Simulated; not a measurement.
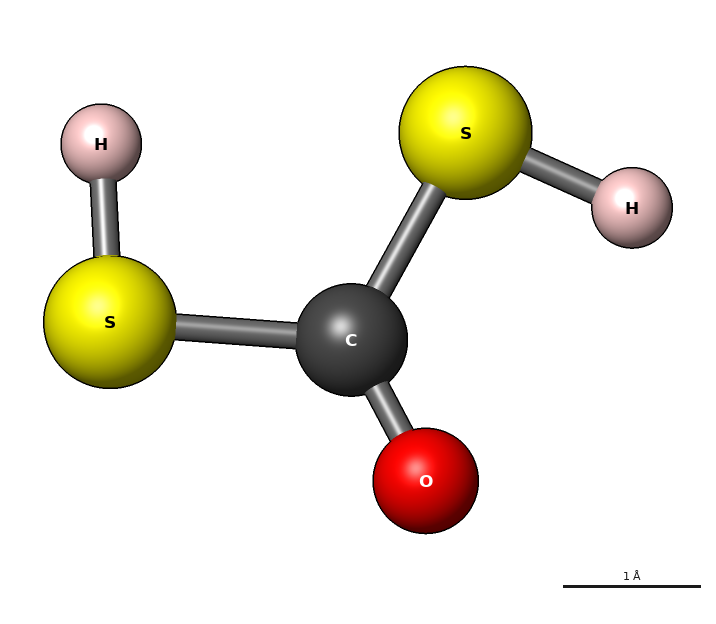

(Drawn from a calculation with the program.)

The picture shows a molecular structure as a ball-and-stick model.

Which formula does it have?

Answer. CH₂OS₂, 6 atoms: 1 carbon, 2 hydrogen, 1 oxygen and 2 sulfur.

Count the bonded pairs by element.

Answer. 2 C–S, 2 S–H, 1 C–O. Sticks follow a distance rule.

How many sets of symmetry-equivalent atoms are there?

Answer. 6: 1 O, 1 C, 1 S, 1 S, 1 H, 1 H.

What is the point group of this geometry?

Answer. Cs.

Time and hardware: the PBE0-D4/def2-TZVP relaxation behind this (6 atoms in its input) needed 12 s of wall time on 4 threads of Arm Neoverse V1. The host was shared, and the program was a development build.
